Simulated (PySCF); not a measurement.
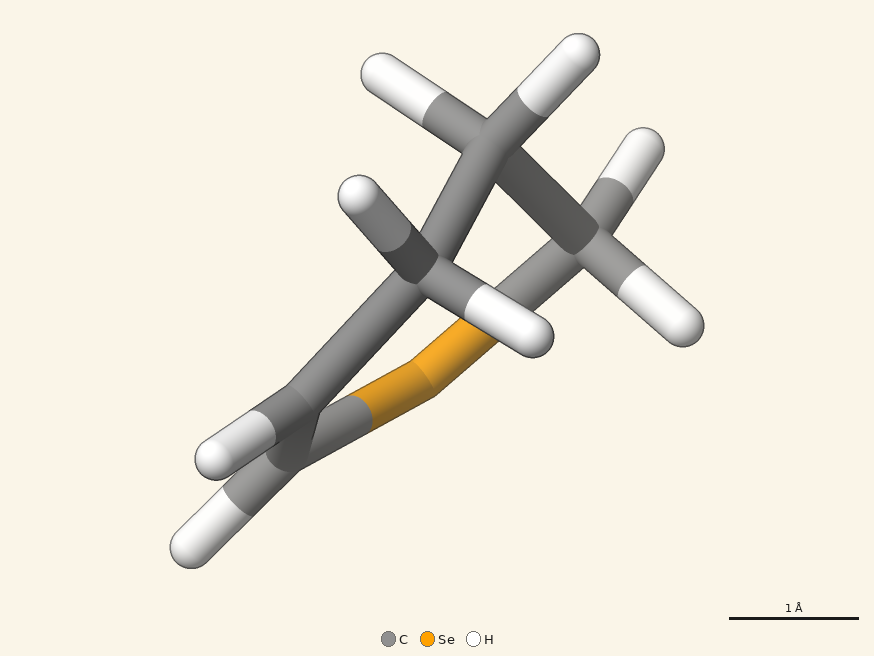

A stick model of a molecule.

The computed structure is the end point of a GFN2-xTB optimisation. No frequency run is at hand to confirm it as a minimum.

Question: Which formula does it have?

Answer: C₅H₈Se, 14 atoms: 5 carbon, 8 hydrogen and 1 selenium.

Question: Give the symmetry (Schoenflies symbol).

Answer: C1.

Question: What is its SMILES?

Answer: C1=C[Se]CCC1

Question: Count the bonded pairs by element.

Answer: 8 C–H, 4 C–C, 2 C–Se.

Question: Does it have rings?

Answer: Independent rings (smallest set): 1 of 6 members.

The TDDFT PBE0/def2-SVPD run behind this (14 atoms in its input) took 34 s of wall time on one thread (processor not recorded).
